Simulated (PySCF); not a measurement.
# CH4OSZn (SMILES C[O][Zn][SH]): MP2/6-31G

Aim: the vertical ionisation energy of CH4OSZn at MP2/6-31G, from 2 runs. Input form: a Python script.

The results are computed with PySCF 2.14.0.

## (1) The system as given

CH4OSZn: 8 atoms, total charge 0, spin state singlet. As SMILES, `C[O][Zn][SH]`. The shape comes from GFN2-xTB, which is rough for such elements, and wasn't checked as a minimum.

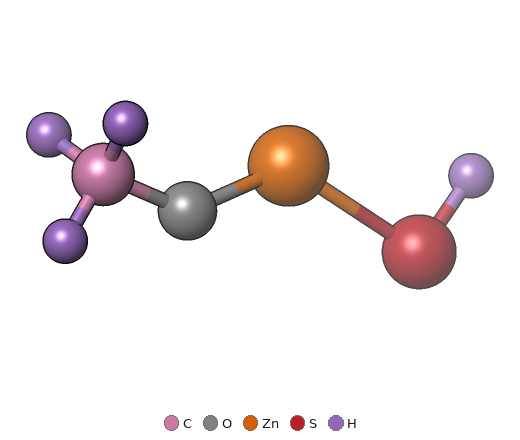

The structure, seen from a chosen angle (carbon pink, oxygen grey, zinc orange, sulfur red, hydrogen purple).

## (2) A single-point energy at MP2/6-31G

run.py

```python
from pyscf import gto, mp

molecule = gto.M(
    atom='''
C    0.485920   1.636980  -0.239890
O    0.174830   0.287550  -0.412630
Zn  -0.303250  -1.109120   0.525750
S   -0.871210  -3.141100  -0.182400
H   -0.361300   2.205980   0.158600
H    1.353530   1.782160   0.413850
H    0.730650   2.030810  -1.232910
H   -1.209170  -3.693270   0.969640
''',
    spin=0,
    basis='6-31g',
    charge=0,
    max_memory=1860,
    verbose=3,
)

mf = molecule.RHF()
mf.conv_tol = 1e-10
mf.kernel()
if not mf.converged:
    mf = mf.newton().run(mf.mo_coeff, mf.mo_occ)

pt = mp.MP2(mf, frozen=12).run()
e_tot = pt.e_tot
print('Final energy', e_tot)
```

Launch:

```bash
$ OMP_NUM_THREADS=1 python run.py
```

Standard output:

```text
converged SCF energy = -2290.00683352858
E(RMP2) = -2290.52505746929  E_corr = -0.518223940705964
E(SCS-RMP2) = -2290.50042587385  E_corr = -0.493592345266433
Final energy -2290.525057469287
```

It took 1.9 s on 1 thread of Arm Neoverse V1, shared host; peak memory 0.15 GiB.

## (3) The doublet cation, same level

input.xyz

```xyz
8
CH4OSZn
C      0.485920     1.636980    -0.239890
O      0.174830     0.287550    -0.412630
Zn    -0.303250    -1.109120     0.525750
S     -0.871210    -3.141100    -0.182400
H     -0.361300     2.205980     0.158600
H      1.353530     1.782160     0.413850
H      0.730650     2.030810    -1.232910
H     -1.209170    -3.693270     0.969640
```

input.py

```python
from pyscf import gto, scf, mp

system = gto.M(
    atom='input.xyz',
    basis='6-31g',
    max_memory=1860,
    charge=1,
    spin=1,
    verbose=3,
)

mf = scf.UHF(system)
mf.conv_tol = 1e-10
mf.kernel()
if not mf.converged:
    mf = mf.newton().run(mf.mo_coeff, mf.mo_occ)

pt = mp.MP2(mf, frozen=12).run()
e_final = pt.e_tot
print('E(%s) = %.9f' % ('MP2', e_final))
```

Launch:

```bash
$ OMP_NUM_THREADS=1 python input.py
```

Standard output:

```text
converged SCF energy = -2289.69361744992  <S^2> = 0.75553967  2S+1 = 2.005532
E(UMP2) = -2290.19765229787  E_corr = -0.504034847951203
E(SCS-UMP2) = -2290.17334748356  E_corr = -0.479730033646964
E(MP2) = -2290.197652298
```

Wall time 2.6 s (1 thread of Arm Neoverse V1, shared host); peak memory 0.15 GiB.

## (4) Results

Level: MP2/6-31G, 12 core orbitals frozen.

| quantity | value |
| --- | --- |
| singlet CH4OSZn: total energy | -2290.52506 Eh |
| singlet CH4OSZn: dipole moment (Hartree–Fock density) | 5.71 D |
| singlet CH4OSZn: HOMO energy (Hartree–Fock orbitals) | -9.89 eV |
| singlet CH4OSZn: LUMO energy (Hartree–Fock orbitals) | 0.09 eV |
| singlet CH4OSZn: HOMO–LUMO gap (Hartree–Fock orbitals) | 9.97 eV |
| singlet CH4OSZn: correlation energy (12 core orbitals frozen) | -518.2 mEh |
| doublet cation: total energy | -2290.19765 Eh |
| doublet cation: HOMO energy (Hartree–Fock orbitals) (highest over α and β) | -15.08 eV |
| doublet cation: LUMO energy (Hartree–Fock orbitals) (lowest over α and β) | -7.38 eV |
| doublet cation: correlation energy (12 core orbitals frozen) | -504.0 mEh |
| doublet cation: ⟨S²⟩ of the reference determinant | 0.756 |
| vertical ionisation energy (to the doublet cation) | 8.909 eV |

The vertical ionisation energy comes to 8.91 eV (860 kJ/mol). Mulliken charges (singlet CH4OSZn) of the mean-field density run from -0.93 on O2 to +0.99 on Zn3.
